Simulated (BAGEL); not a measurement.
# C2H4B2O (SMILES BOBC#C) at PBE0/6-31G(d) (density fitting with qzvpp-jkfit, spherical functions)

What is the energy change on altering one bond length of C2H4B2O at PBE0/6-31G* (density fitting with qzvpp-jkfit, spherical functions)? 

The results are computed with BAGEL 1.2.2.

4 further runs of the same task are left out: 3 that didn't finish, 1 set aside as unsound or not needed.

### 1 The structure to begin with

C2H4B2O: 9 atoms, total charge 0, spin state singlet. As SMILES, `BOBC#C`. Geometry: relaxed at GFN2-xTB. This is one conformer, not always the lowest.

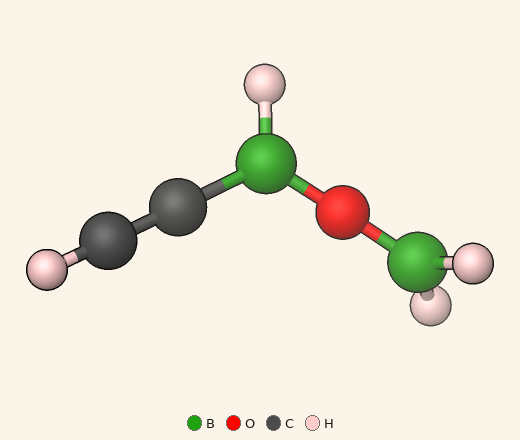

The structure, seen from a chosen angle (boron green, oxygen red, carbon dark grey, hydrogen pink).

### 2 A single-point energy at PBE0/6-31G(d) (density fitting with qzvpp-jkfit, spherical functions)

Contents of input.json:

```json
{ "bagel": [

{
  "title": "molecule",
  "basis": "6-31gs.json",
  "df_basis": "qzvpp-jkfit",
  "angstrom": true,
  "geometry": [
    { "atom": "B", "xyz": [       1.194710,       0.303690,      -1.678020 ] },
    { "atom": "O", "xyz": [       0.798300,      -0.098050,      -0.514210 ] },
    { "atom": "B", "xyz": [       0.380740,      -0.488800,       0.655740 ] },
    { "atom": "C", "xyz": [      -1.019350,      -0.119200,       1.148500 ] },
    { "atom": "C", "xyz": [      -2.118810,       0.164750,       1.545460 ] },
    { "atom": "H", "xyz": [       1.752170,       1.339870,      -1.777810 ] },
    { "atom": "H", "xyz": [       1.003000,      -0.375450,      -2.624850 ] },
    { "atom": "H", "xyz": [       1.088270,      -1.136960,       1.346530 ] },
    { "atom": "H", "xyz": [      -3.079030,       0.410130,       1.898670 ] }
  ]
},

{ "title": "ks", "xc_func": "pbe0" },

{ "title": "print", "file": "orbitals.molden", "orbitals": true }

]}
```

The basis set 6-31G* is read from a file made from the Basis Set Exchange's data (not shown).

Launch:

```bash
$ BAGEL_NUM_THREADS=1 BAGEL input.json > input.out
```

What it wrote:

```text
* using 1 threads per process

  ===============================================================
  ===============================================================

  *** Geometry ***

  { "atom" : "B", "xyz" : [      2.257675,      0.573891,     -3.170998 ] },
  { "atom" : "O", "xyz" : [      1.508568,     -0.185288,     -0.971716 ] },
  { "atom" : "B", "xyz" : [      0.719494,     -0.923698,      1.239169 ] },
  { "atom" : "C", "xyz" : [     -1.926292,     -0.225255,      2.170350 ] },
  { "atom" : "C", "xyz" : [     -4.003971,      0.311332,      2.920496 ] },
  { "atom" : "H", "xyz" : [      3.311121,      2.531987,     -3.359574 ] },
  { "atom" : "H", "xyz" : [      1.895395,     -0.709498,     -4.960248 ] },
  { "atom" : "H", "xyz" : [      2.056532,     -2.148543,      2.544573 ] },
  { "atom" : "H", "xyz" : [     -5.818523,      0.775033,      3.587966 ] },

  Number of auxiliary basis functions:      449

  Since a DF basis is specified, we compute 2- and 3-index integrals:
    o Being stored without compression. Storage requirement is 0.022 GB

  Number of basis functions:       78
  Number of electrons      :       34

    * METHOD: MOLECULE                             0.17

  *** Kohn-Sham DFT ***

    * Removing 15538 points whose weight is below 1.00e-10
    * Grid points: 118616

  === Nuclear Repulsion ===
   122.2821005030

       - DIIS with orbital gradients will be used.

  === KS iteration (pbe0 / 6-31gs.json) ===
      0       -169.11769737          0.14895125           0.26
      1       -156.13674424          0.14643323           0.25
      2       -151.63721759          0.18486860           0.25
      3       -193.30895891          0.11389328           0.25
      4       -198.80894640          0.08167018           0.25
      5       -201.62959659          0.06356270           0.25
      6       -197.15076318          0.09157109           0.25
      7       -194.49378012          0.12570791           0.25
      8       -203.17898515          0.01632895           0.25
      9       -203.16618504          0.01885920           0.25
     10       -203.27330715          0.00364740           0.25
     11       -203.27812287          0.00072496           0.25
     12       -203.27834003          0.00033219           0.25
     13       -203.27838101          0.00014216           0.25
     14       -203.27838831          0.00001723           0.25
     15       -203.27838845          0.00000562           0.25
     16       -203.27838846          0.00000404           0.25
     17       -203.27838847          0.00000126           0.25
     18       -203.27838847          0.00000044           0.25
     19       -203.27838847          0.00000013           0.25
     20       -203.27838847          0.00000009           0.25
     21       -203.27838847          0.00000002           0.25
     22       -203.27838847          0.00000001           0.25
    * SCF iteration converged.

    * Permanent dipole moment:
           (    0.276680,    -0.073497,    -0.097162) a.u.

    * METHOD: KS                                   6.25

    * METHOD: PRINT                                0.01

  ===============================================================
```

It took 6.6 s on 1 thread of Arm Neoverse V2, shared host; peak memory 0.42 GiB.

### 3 The distorted shape

Contents of calc.json:

```json
{ "bagel": [

{
  "title": "molecule",
  "basis": "6-31gs.json",
  "df_basis": "qzvpp-jkfit",
  "angstrom": "true",
  "geometry": [
    { "atom": "B", "xyz": [       1.313641,       0.424220,      -2.027187 ] },
    { "atom": "O", "xyz": [       0.798300,      -0.098050,      -0.514210 ] },
    { "atom": "B", "xyz": [       0.380740,      -0.488800,       0.655740 ] },
    { "atom": "C", "xyz": [      -1.019350,      -0.119200,       1.148500 ] },
    { "atom": "C", "xyz": [      -2.118810,       0.164750,       1.545460 ] },
    { "atom": "H", "xyz": [       1.871101,       1.460400,      -2.126977 ] },
    { "atom": "H", "xyz": [       1.121931,      -0.254920,      -2.974017 ] },
    { "atom": "H", "xyz": [       1.088270,      -1.136960,       1.346530 ] },
    { "atom": "H", "xyz": [      -3.079030,       0.410130,       1.898670 ] }
  ]
},

{ "title": "ks", "xc_func": "pbe0" },

{ "title": "print", "file": "orbitals.molden", "orbitals": "true" }

]}
```

The basis set 6-31G* is read from a file made from the Basis Set Exchange's data (not shown).

Launch:

```bash
$ BAGEL_NUM_THREADS=1 BAGEL calc.json > calc.out
```

What it wrote:

```text
* using 1 threads per process

  ===============================================================
  ===============================================================

  *** Geometry ***

  { "atom" : "B", "xyz" : [      2.482422,      0.801660,     -3.830828 ] },
  { "atom" : "O", "xyz" : [      1.508568,     -0.185288,     -0.971716 ] },
  { "atom" : "B", "xyz" : [      0.719494,     -0.923698,      1.239169 ] },
  { "atom" : "C", "xyz" : [     -1.926292,     -0.225255,      2.170350 ] },
  { "atom" : "C", "xyz" : [     -4.003971,      0.311332,      2.920496 ] },
  { "atom" : "H", "xyz" : [      3.535868,      2.759756,     -4.019404 ] },
  { "atom" : "H", "xyz" : [      2.120142,     -0.481729,     -5.620078 ] },
  { "atom" : "H", "xyz" : [      2.056532,     -2.148543,      2.544573 ] },
  { "atom" : "H", "xyz" : [     -5.818523,      0.775033,      3.587966 ] },

  Number of auxiliary basis functions:      449

  Since a DF basis is specified, we compute 2- and 3-index integrals:
    o Being stored without compression. Storage requirement is 0.022 GB

  Number of basis functions:       78
  Number of electrons      :       34

    * METHOD: MOLECULE                             0.17

  *** Kohn-Sham DFT ***

    * Removing 14919 points whose weight is below 1.00e-10
    * Grid points: 119235

  === Nuclear Repulsion ===
   116.1748381142

       - DIIS with orbital gradients will be used.

  === KS iteration (pbe0 / 6-31gs.json) ===
      0       -166.55800850          0.13082888           0.26
      1       -145.69199507          0.13533370           0.25
      2       -146.56666797          0.16095961           0.25
      3       -192.24361615          0.09579032           0.25
      4       -193.90884325          0.12401247           0.25
      5       -202.95569120          0.02436618           0.25
      6       -203.03555895          0.02130541           0.25
      7       -203.18013771          0.01055828           0.25
      8       -203.21838597          0.00381836           0.25
      9       -203.22318631          0.00090717           0.25
     10       -203.22349224          0.00017987           0.25
     11       -203.22350176          0.00011072           0.25
     12       -203.22350337          0.00008893           0.25
     13       -203.22350628          0.00000556           0.25
     14       -203.22350630          0.00000112           0.25
     15       -203.22350630          0.00000047           0.25
     16       -203.22350630          0.00000028           0.25
     17       -203.22350630          0.00000005           0.25
     18       -203.22350630          0.00000002           0.25
     19       -203.22350630          0.00000002           0.25
     20       -203.22350630          0.00000000           0.25
    * SCF iteration converged.

    * Permanent dipole moment:
           (   -0.081872,    -0.320197,     0.720521) a.u.

    * METHOD: KS                                   5.75

    * METHOD: PRINT                                0.01

  ===============================================================
```

Run time: 6.3 s. Hardware: 1 thread of Arm Neoverse V2, shared host; peak memory 0.42 GiB.

### 4 Outcome

Level: PBE0/6-31G* (density fitting with qzvpp-jkfit, spherical functions).

| quantity | value |
| --- | --- |
| first shape: total energy | -203.27839 Eh |
| first shape: dipole moment | 0.77 D |
| first shape: HOMO energy | -8.05 eV |
| first shape: LUMO energy | -1.09 eV |
| first shape: HOMO–LUMO gap | 6.96 eV |
| distorted shape: total energy | -203.22351 Eh |
| distorted shape: dipole moment | 2.01 D |
| distorted shape: HOMO energy | -7.61 eV |
| distorted shape: LUMO energy | -1.88 eV |
| distorted shape: HOMO–LUMO gap | 5.74 eV |
| energy change with the B1–O2 bond stretched from 1.293 to 1.681 Å | 1.493 eV |

With the B1–O2 bond stretched from 1.293 to 1.681 Å the energy rises by 1.49 eV (34 kcal/mol). The first shape isn't relaxed at this level, so the change isn't measured from a minimum.
